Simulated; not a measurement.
# BNH (quartet): inputs that go wrong at distance B1–H3 = 1.206 Å

2 inputs are run for BNH (quartet) as typed; the log has to tell whether the result can be used and what must change.

Method: the settings change from run to run; program: unnamed code, Gaussian basis.

19 further runs of the same task are left out: 2 for a known fault of the program, 1 for a mislabelled method, 14 that didn't finish, 2 set aside as unsound or not needed.

## 1. The system

The geometry derives from a PBE0/def2-TZVP stationary point (not a proven minimum). One bond is set to the value named and the two fragments are kept rigid.

3 atoms, charge 0, spin multiplicity 4.

Atoms are counted from 1 here; the program's logs count them from 0.

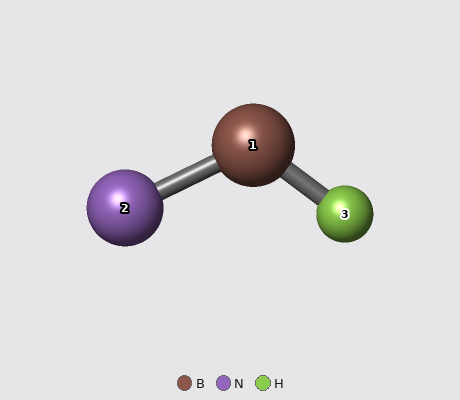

The geometry (boron brown, nitrogen purple, hydrogen green); atoms are numbered from 1 in the order of the file.

## 2. Input 1

The input, in.yaml:

```yaml
crystal:
  periodic: [false, false, false]
  atoms:
    - {symbol: B, position_ang: [0.000000, -0.185227, 0.772970]}
    - {symbol: N, position_ang: [0.000000, 0.087426, -0.705019]}
    - {symbol: H, position_ang: [0.000000, 0.771807, 1.506451]}
basis:
  gaussian: {orbitals: def2-SVP, fitting: {mean_field: def2-universal-jkfit}}
magnetization: {spin_polarized: false, initial_magnetization: 3}
correlation: {method: fic_mrcisd_q, electrons: outside_noble_gas, active_space: {window: {electrons: 5, orbitals: 5}, places: [1, 2]}}
```

Launch:

```bash
$ dft run in.yaml --threads 1 --pin off --events-out ev --progress --plain --max-ram 2393MiB
```

The program printed:

```text
Error: invalid value for `correlation.active_space`: name one of window, places and ras
```

Wall time 0.03 s (1 thread of Arm Neoverse V1, shared host).

Diagnosis: The run was refused. The active space is defined twice. Cure: keep one definition.

## 3. Input 2

The input, in.yaml:

```yaml
crystal:
  periodic: [false, false, false]
  atoms:
    - {symbol: B, position_ang: [0.000000, -0.185227, 0.772970]}
    - {symbol: N, position_ang: [0.000000, 0.087426, -0.705019]}
    - {symbol: H, position_ang: [0.000000, 0.771807, 1.506451]}
basis:
  gaussian: {orbitals: STO-3G, fitting: {mean_field: def2-universal-jkfit}}
magnetization: {spin_polarized: false, initial_magnetization: 3}
correlation: {method: ccsdt, electrons: valence}
multiplicity: 3
output: {forces: true}
```

Same command.

The program printed:

```text
Error: YAML parse error: error: line 11 column 1: unknown field `multiplicity`, expected one of crystal, accuracy, basis, kpoints, hamiltonian, magnetization, projection, total_charge, correlation, batch, efield, external_charges, scf, relax, neb, saddle, md, ramp, phonons, dielectric, real_time, elastic, magnetic_configurations, gw, evaluate, workflow, output, checkpoint, execution
  --> <input>:11:1
   |
 9 | magnetization: {spin_polarized: false, initial_magnetization: 3}
10 | correlation: {method: ccsdt, electrons: valence}
11 | multiplicity: 3
   | ^ unknown field `multiplicity`, expected one of crystal, accuracy, basis, kpoints, hamiltonian, magnetization, projection, total_charge, correlation, batch, efield, external_charges, scf, relax, neb, saddle, md, ramp, phonons, dielectric, real_time, elastic, magnetic_configurations, gw, evaluate, workflow, output, checkpoint, execution
12 | output: {forces: true}
   |
```

Wall time 0.03 s (1 thread of Arm Neoverse V1, shared host).

What is wrong: The run was refused. The input holds a key that the program doesn't read here. Cure: remove it or spell it as the reference does.

## 4. How the runs ended

```csv
input,level,ended,cause,time
1,"MRCISD+Q(5,5)/def2-SVP",refused,the active space is defined twice,0.03 s
2,CCSDT on ROHF/STO-3G,refused,the input holds a key that the program doesn't read here,0.03 s
```

2 refused.
